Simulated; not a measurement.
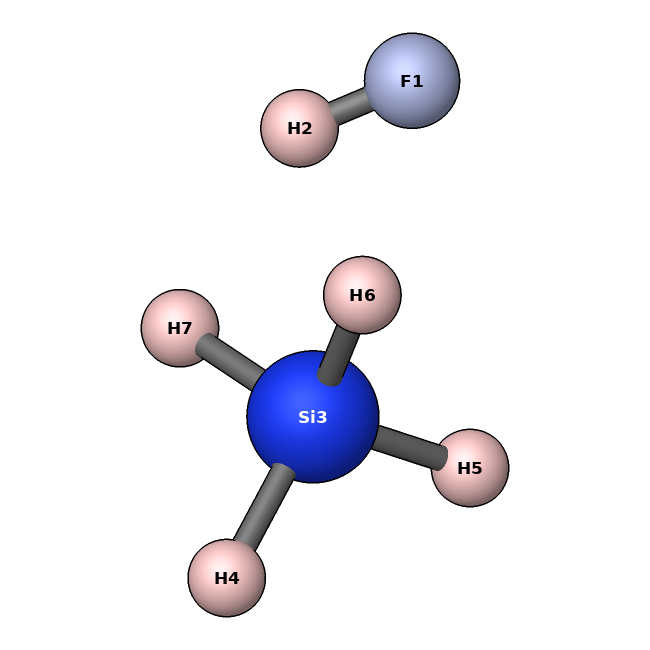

The questions are on Mulliken charges. Computed geometry: PBE-D4/def2-SVP optimisation. No frequency run is at hand to confirm it as a minimum. Properties computed with RKS PBE-D4/def2-SVP.

**Which atom carries the highest charge (most positive or least negative)?**

H2 (0.23 e).

**And the lowest?**

F1 (−0.19 e).

Give the Mulliken charges atom by atom.

```
atom  value (e)
  F1      −0.19
  H2       0.23
 Si3       0.18
  H4      −0.05
  H5      −0.03
  H6      −0.03
  H7      −0.11
```

Mulliken values depend strongly on the basis set and can even reverse the polarity of a bond.

Time and hardware: the run behind this (7 atoms in its input) took 19 s of wall time on 2 threads of Arm Neoverse N1. The host was shared with other jobs. The program was a development build.
